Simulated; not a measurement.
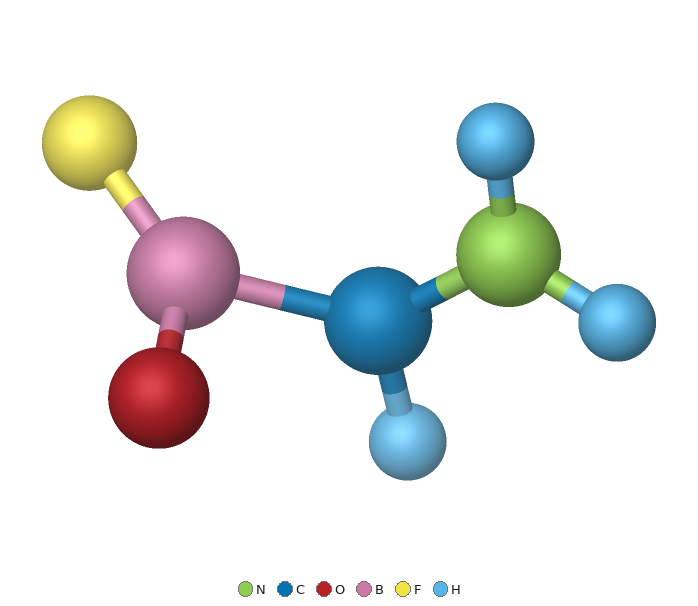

Starting geometry of the run.

The calculation was set up as follows.

```yaml
crystal:
  periodic: [false, false, false]
  atoms:
    - {symbol: N, position_ang: [0.326722, 0.440546, 1.112636]}
    - {symbol: C, position_ang: [-0.216423, -0.375565, 0.239001]}
    - {symbol: O, position_ang: [-0.978011, 0.379009, -1.519141]}
    - {symbol: B, position_ang: [0.035801, -0.369169, -1.299865]}
    - {symbol: F, position_ang: [1.014421, -0.912926, -2.028328]}
    - {symbol: H, position_ang: [1.164077, 0.952065, 0.885412]}
    - {symbol: H, position_ang: [-0.149863, 0.715946, 1.956744]}
    - {symbol: H, position_ang: [-1.104424, -0.887107, 0.597641]}
basis:
  gaussian: {orbitals: "6-31G*"}
hamiltonian: {xc: {name: revPBE}, dispersion: d3bjatm}
md: {timestep: 1 fs, n_steps: 30, ensemble: nvt_nose_hoover, temperature: 300, initial_velocities: maxwell_boltzmann, seed: 745}
```

It was started with:

```sh
dft run in.yaml --threads 2 --pin off --events-out ev --progress --plain --max-ram 4352MiB
```

Result (its end):

```
mean field -8014.86747083 eV, -294.5409468807 hartree, gradient 2.9e-5 eV, S^2 0.000000; 1 other end points of the search recorded, 0 dependent functions left out
the calculation of the forces begins
reference -8014.86749711 eV, -294.5409478465 hartree; 19, 19 occupied and 62, 62 virtual orbitals, 879 factors
md step    30: t =    30.00 fs  T =   246.8 K  F+E_penalty+E_count = -8015.18907815 eV  E_kin = 0.191416 eV  conserved = -8015.00171718 eV  (32 SCF iters, 3 dispersion substeps)
Total energy: -8015.18910444 eV, -294.5527666978 hartree
Atom 0 at     0.313838     0.456608     1.235835 Å, force    -0.319059    -0.112576    -0.562271 eV/Å
Atom 1 at    -0.122433    -0.367277     0.252974 Å, force    -0.812851    -0.476036     0.868076 eV/Å
Atom 2 at    -1.005880     0.394772    -1.599954 Å, force    -0.054522    -0.008188     0.103317 eV/Å
Atom 3 at     0.037582    -0.326633    -1.332532 Å, force     0.257235     0.089892     0.370247 eV/Å
Atom 4 at     0.992140    -0.964268    -2.059589 Å, force     0.005814     0.066537    -0.072812 eV/Å
Atom 5 at     1.005025     1.202341     1.054624 Å, force    -0.296174    -0.468349    -0.054775 eV/Å
Atom 6 at    -0.236077     0.579205     2.097909 Å, force     0.225801     0.001986    -0.281157 eV/Å
Atom 7 at    -0.956900    -1.061258     0.631015 Å, force     0.993756     0.906733    -0.370625 eV/Å
Dipole moment:     0.224871     0.155514     1.213579 e Å
```

The run converged.

The run behind this (8 atoms in its input) needed 24 s on 2 threads of Intel Xeon 6975P-C. The host was shared, and the program was a development build.
